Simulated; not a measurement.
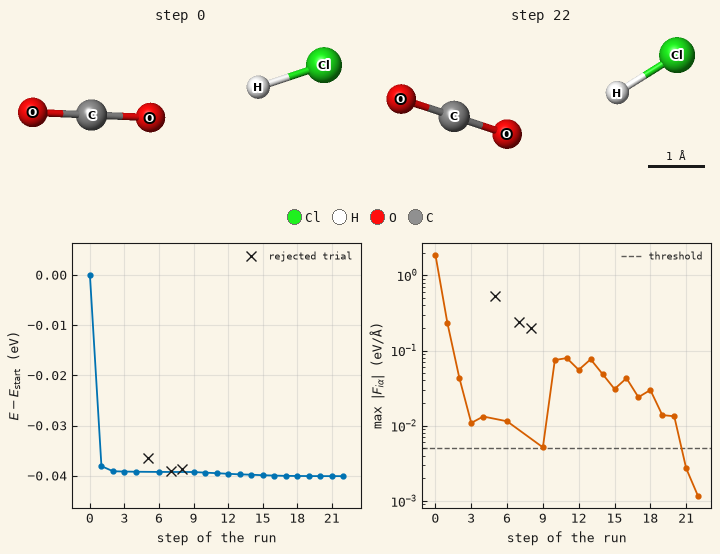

First and last geometry of a relaxation of CHClO2, with the history of the run. A ball-and-stick model, seen at a tilt.

Method: RKS PBE0-D4/def2-TZVP.

The input:
```yaml
crystal:
  periodic: [false, false, false]
  atoms:
    - {symbol: Cl, position_ang: [-0.078026, 0.142255, -2.974764]}
    - {symbol: H, position_ang: [-0.006960, -0.055147, -1.692895]}
    - {symbol: O, position_ang: [-0.023590, 0.214669, 2.701788]}
    - {symbol: C, position_ang: [0.028752, -0.028824, 1.557334]}
    - {symbol: O, position_ang: [0.079923, -0.272953, 0.408438]}
basis:
  gaussian: {orbitals: def2-TZVP}
hamiltonian: {xc: pbe0, dispersion: d4}
relax: {f_tol: 0.005, max_steps: 200}
```

Command:
```bash
dft run in.yaml --threads 2 --pin off --events-out ev --progress --plain --max-ram 5222MiB
```

> Did the run converge, and what did it change?

It converged. The energy falls by 0.040 eV in 19 accepted moves (22 points after the start). The largest force component goes from 1.9 to 0.0012 eV/Å. The line search rejected the trial steps at points 5, 7, 8 of the run, counted from 0. The atom that moves furthest after the best rigid fit is O5 (0.32 Å). Largest moves by element: O 0.32 Å, Cl 0.26 Å, H 0.11 Å, C 0.06 Å. Some distances before and after: O3–C4 1.171 → 1.154 Å, Cl1–H2 1.299 → 1.282 Å, C4–O5 1.176 → 1.159 Å. The run took 38 s on 2 threads of Arm Neoverse V1 (shared host).
